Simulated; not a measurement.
**CH₂ClFSn: density, localisation and related maps**

```yaml
atoms:
  - { symbol: C, position_ang: [1.0028, 0.5859, 0.7931] }
  - { symbol: Cl, position_ang: [0.8857, -1.0043, -0.1378] }
  - { symbol: F, position_ang: [-1.5648, 1.6414, -0.5672] }
  - { symbol: Sn, position_ang: [-1.2445, 0.4726, 1.0061] }
  - { symbol: H, position_ang: [1.6820, 0.4170, 1.6489] }
  - { symbol: H, position_ang: [1.3941, 1.3465, 0.0927] }
```

Geometry: PBE-D3(BJ)/def2-SVP; core potentials replace the inner electrons of Sn.

The calculation used isolated molecule in a Gaussian basis; Kohn-Sham density functional theory, functional PBE0.

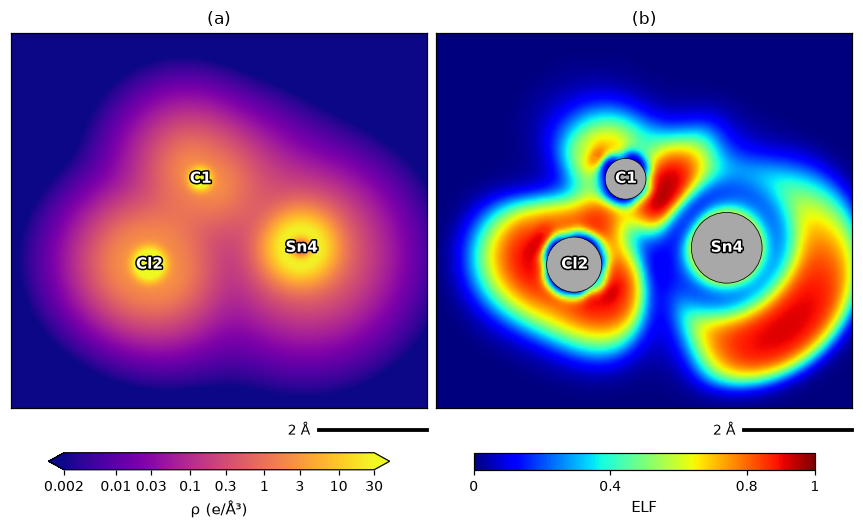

Figure 1. (a) electron density; (b) ELF on the plane of atoms C1, Sn4 and Cl2. Grey discs cover the atomic cores in the ELF map.

> Describe what can be read from this map.

- The section cuts through C, Cl and Sn sites.
- C–Cl (1.85 Å): ρ at the midpoint is about 1.1 e/Å³; the ELF peaks at about 0.85 between the atoms (localised, covalent bonding).
- C–Sn (2.26 Å): ρ is about 0.58 e/Å³ halfway; the ELF peaks at about 0.95 in the valence shell of C, 0.7 Å from its nucleus, and drops to about 0.20 between the two atoms.
- Sn–Cl (2.83 Å): ρ is about 0.23 e/Å³ halfway; the ELF peaks at about 0.75 in the valence shell of Cl, 0.8 Å from its nucleus, and drops to about 0.10 between the two atoms.
- The ELF also peaks beside Cl2, away from the bonds: lone-pair regions.

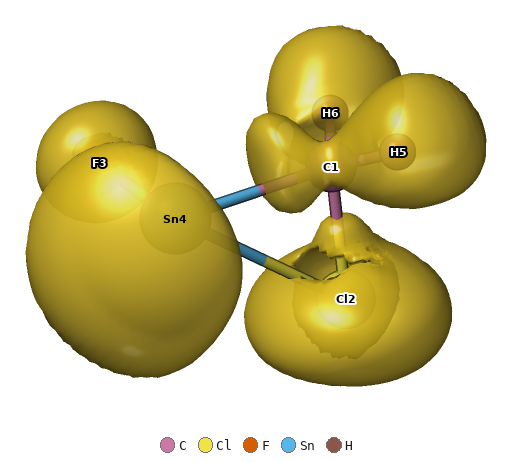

Figure 2. Isosurface of the ELF at 0.75 (yellow), seen across its widest extent. Only the valence region is drawn (cores and ρ < 0.01 e/Å³ removed).

> Describe the localisation domains.

At this value the surface marks out one region on Cl in which the atom's valence shell and bonds are merged, one lobe on Sn, pointing away from the bonds (lone pairs), one region wrapped around F (its valence shell) and one joined region spread over several atoms (C, H), in which their bonds and any lone pairs are merged. Along the contacts the grid gives the following. Sn–F (1.99 Å): the ELF peaks at about 0.80 in the valence shell of F, 0.5 Å from its nucleus, and drops to about 0.15 between the two atoms.

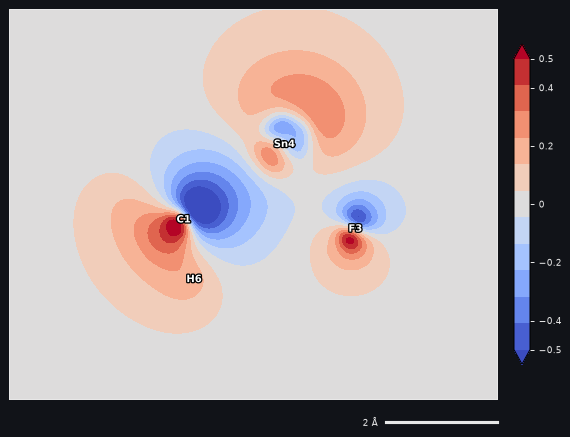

Figure 3. The HOMO on the plane of atoms C1, Sn4 and F3 (values in Å⁻³ᐟ²; the overall sign is arbitrary).

> What is the character of this orbital?

Its weight (Hirshfeld) is mainly on Sn4 (about 45 %), C1 (about 35 %) and Cl2 (about 10 %). Its energy is −7.13 eV.

Run time: the run behind this (6 atoms in its input) needed 6.6 s of wall time on 2 threads of Intel Xeon Platinum 8259CL (Skylake/Cascade Lake). The command was `dft run input.yaml --threads 2 --pin off --max-ram 4350MiB --events-out events.jsonl --progress --plain --runs-dir runs`. The host was shared with other jobs. The program was a development build.
